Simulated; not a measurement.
# GaW2F: from a guess to a relaxed structure

Aim: relax a trial structure of GaW2F and see where it ends.

Program: an electronic-structure code. Level of theory: DFT PBE, scalar-relativistic, plane waves, PAW. These are calculated values, not measurements.

1 further run of the same task is left out (set aside as unsound or not needed).

## 1. The structure to begin with

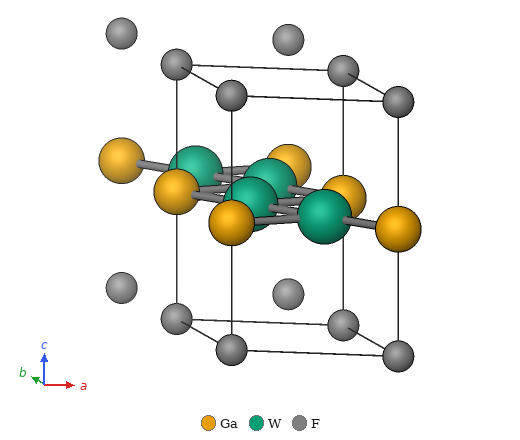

The starting structure, seen slightly off an axis (gallium amber, tungsten teal, fluorine grey). 1×2×1 cells are drawn. Atoms on the faces are drawn again on the opposite ones.

As a file:

```
CELL_PARAMETERS angstrom
3.91509 0.00000 0.00000
-1.95755 3.39057 0.00000
0.00000 0.00000 5.97575
ATOMIC_POSITIONS crystal
Ga 0.00000 0.00000 0.50000
W 0.33333 0.66667 0.50000
W 0.66667 0.33333 0.50000
F 0.00000 0.00000 0.00000
```

A structure generator made this guess: random cell by space group and Wyckoff sites (P6/mmm, No. 191). The dimensions are guesses.

## 2. A first look at the guess

input.yaml reads:

```yaml
crystal:
  lattice:
    - [3.91509122, 0.0, 0.0]
    - [-1.95754561, 3.39056846, 0.0]
    - [0.0, 0.0, 5.97575349]
  atoms:
    - { symbol: Ga, position: [0.0, 0.0, 0.5] }
    - { symbol: W, position: [0.33333333, 0.66666667, 0.5] }
    - { symbol: W, position: [0.66666667, 0.33333333, 0.5] }
    - { symbol: F, position: [0.0, 0.0, 0.0] }
basis:
  ecutwfc: 420
kpoints:
  mp_grid: { grid: [6, 6, 4] }
hamiltonian:
  xc: pbe
scf:
  occupations: { method: gaussian, width: 0.1 }
  lower_state_search: "off"
output:
  forces: true
  stress: true
  eigenvalues: true
```

Run with:

```
$ dft run input.yaml --threads 1 --pin off --max-ram 2560MiB --backend cpu --events-out ev --progress --plain --runs-dir out
```

What it wrote (excerpt; [...] marks lines left out):

```text
Warning: RAYON_NUM_THREADS=1 ignored (pool sized by the plan → 1); use --threads N
[...]
Pseudopotentials: kind: paw
Pseudopotential: Ga, paw, valence charge 13, recommended cutoff 420 eV (normal), Ga.paw
Pseudopotential: W, paw, valence charge 14, recommended cutoff 420 eV (normal), W.paw
Pseudopotential: F, paw, valence charge 7, recommended cutoff 420 eV (normal), F.paw
Functional definition: PBE
[...]
Crystal: 4 atoms, lattice volume = 79.324 Å³
Basis set: ecut = 420 eV, 1531 PW (Γ), exchange–correlation on 54×54×80 points (8 copies of the dense FFT grid, shifted against one another)
Bands: 29, of which v1, the nominal top of the filled ones, is band 24 counted from 1 (23 counted from 0)
Symmetry: 24 space group operations
[...]
SCF converged after 9 iterations
Free energy (F): -25346.350009 eV
[...]
E sigma→0 (E₀):  -25346.334836 eV
Entropy (-TS):   -0.030347 eV (-7.587 meV/atom)
Fermi energy:    8.863554 eV
[...]
--- Forces (eV/Å), atoms counted from 1 ---
  atom   1  Ga     0.00000000     0.00000000     0.00000000
  atom   2  W      0.00000000     0.00000000     0.00000000
  atom   3  W      0.00000000    -0.00000000     0.00000000
  atom   4  F      0.00000000    -0.00000000     0.00000000
[...]
--- Stress (GPa, compression-positive) ---
      100.769644       0.000000       0.000000
        0.000000     100.769644       0.000000
        0.000000       0.000000     -10.721844
  P = ⅓ Tr σ = 63.6058 GPa (636.058 kbar)
--- Band table (eV; the first three rows and the last of 21) ---
[...]
```

It took 7.9 s on 1 thread of AMD EPYC, shared host; peak memory 0.42 GiB.

Read-out: pressure 63.6 GPa, largest force 0.00 eV/Å, gap on this mesh none (metal). A cheap, loose relaxation comes first.

[end of part 1 of 3]
